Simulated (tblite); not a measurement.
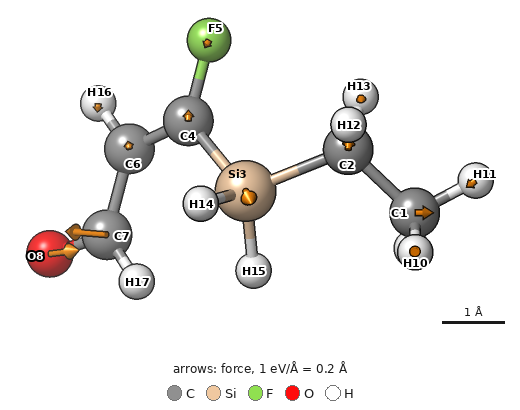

Starting geometry of C5H9FOSi with the computed forces as orange arrows. Style: ball-and-stick. Shown at a tilt.

Computed with tblite, GFN2-xTB geometry optimisation, gas phase. 

> Is this structure relaxed? If not, where do the atoms go?

It isn't relaxed: the largest force vector, on a C atom, is 4.75 eV/Å. The final displacements have little in common with the starting forces (cosine between the two patterns 0.08). The largest move after the best rigid fit is that of an H atom, 0.98 Å. Largest moves by element: H 0.98 Å, O 0.70 Å, Si 0.57 Å, C 0.49 Å, F 0.25 Å. Among the contacts that change: C–Si 1.827 → 1.912 Å, C–O 1.266 → 1.204 Å, C–H 1.130 → 1.088 Å, C–H 1.081 → 1.109 Å. Among the angles between lasting bonds that change: C–C–H 123.5° → 113.3°, Si–C–C 120.3° → 129.2°, C–C–O 116.6° → 125.4°. Among other motions, groups turn about C–Si by about 45°, C–Si by about 20°. After 117 geometry steps the energy has fallen by 16.1 kcal/mol. Cost: 1.4 s on 1 thread of Arm Neoverse N1, on a shared host.
